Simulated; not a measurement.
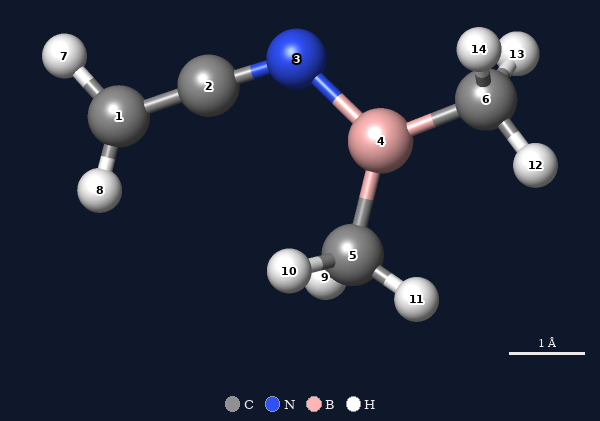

The starting structure (ball-and-stick view, seen at a tilt; atoms are numbered from 1 in the order of the input). Bond lengths as drawn: B–C 1.56 to 1.57 Å, B–N 1.63 Å, C–C 1.31 Å, C–H 1.02 to 1.15 Å and C–N 1.27 Å.

## Geometry relaxation, with input and output: C$_{4}$H$_{8}$BN

C$_{4}$H$_{8}$BN, set up with RKS BHLYP-D4/STO-3G.

It belongs to a series of runs on one base structure; here: end point A relaxed.

**Input file**
```yaml
crystal:
  periodic: [false, false, false]
  atoms:
    - { symbol: C, position_ang: [-2.3889, -0.7555, 1.5334] }
    - { symbol: C, position_ang: [-1.7554, -0.0123, 0.6632] }
    - { symbol: "N", position_ang: [-1.1142, 0.6755, -0.1863] }
    - { symbol: B, position_ang: [0.4582, 0.3828, -0.478] }
    - { symbol: C, position_ang: [1.1441, -0.8358, 0.24] }
    - { symbol: C, position_ang: [1.1498, 1.2926, -1.5368] }
    - { symbol: H, position_ang: [-3.4473, -0.467, 1.7155] }
    - { symbol: H, position_ang: [-1.93, -1.5168, 2.0362] }
    - { symbol: H, position_ang: [0.63, -1.7671, 0.0721] }
    - { symbol: H, position_ang: [1.1329, -0.657, 1.3775] }
    - { symbol: H, position_ang: [2.1846, -0.8958, -0.0651] }
    - { symbol: H, position_ang: [2.2207, 0.9505, -1.6353] }
    - { symbol: H, position_ang: [0.5874, 1.2332, -2.5322] }
    - { symbol: H, position_ang: [1.1151, 2.3436, -1.1754] }
basis:
  gaussian: { orbitals: STO-3G }
hamiltonian:
  xc: bhlyp
  dispersion: d4
relax:
  f_tol: 0.02
  max_steps: 50
```

Machine: 1 CPU thread, shared host.

Run as:
```bash
dft run input.yaml --threads 1 --pin off --max-ram 2048MiB --backend cpu --events-out ev --progress --plain --runs-dir out
```

**The program's output**
```
Error: YAML parse error: error: line 21 column 7: hamiltonian.xc: unknown variant `bhlyp`, expected one of `lda`, `lda-pw`, `pw92`, `pbe`, `pbesol`, `rpbe`, `revpbe`, `blyp`, `pbe0`, `revpbe0`, `b3lyp`, `b3lyp5`, `hse06`, `wpbeh`, `hiss`, `lc_wpbe`, `cam_b3lyp`, `hf`, `r2scan`, `r2scanh`, `r2scan0`, `r2scan50`
  --> <input>:21:7
   |
19 |   gaussian: { orbitals: STO-3G }
20 | hamiltonian:
21 |   xc: bhlyp
   |       ^ hamiltonian.xc: unknown variant `bhlyp`, expected one of `lda`, `lda-pw`, `pw92`, `pbe`, `pbesol`, `rpbe`, `revpbe`, `blyp`, `pbe0`, `revpbe0`, `b3lyp`, `b3lyp5`, `hse06`, `wpbeh`, `hiss`, `lc_wpbe`, `cam_b3lyp`, `hf`, `r2scan`, `r2scanh`, `r2scan0`, `r2scan50`
22 |   dispersion: d4
23 | relax:
   |
```

**What the run reported**

- outcome: refused by the program

**What went wrong**

The program refused the input: “YAML parse error: error: line 21 column 7: hamiltonian.xc: unknown variant `bhlyp`, expected one of `lda`, `lda-pw`, `pw92`, `pbe`, `pbesol`, `rpbe`, `revpbe`, `blyp`, `pbe0`, `revpbe0`, `b3lyp`, `b3lyp5`, `hse06`, `wpbeh`, `hiss`, `lc_wpbe`, `cam_b3lyp`, `hf`, `r2scan`, `r2scanh`, `r2scan0`, `r2scan50` --> …”

Run time: the BHLYP-D4/STO-3G relaxation behind this (14 atoms in its input) lasted 0.47 s of wall time on one thread (processor not recorded). The program was a development build.
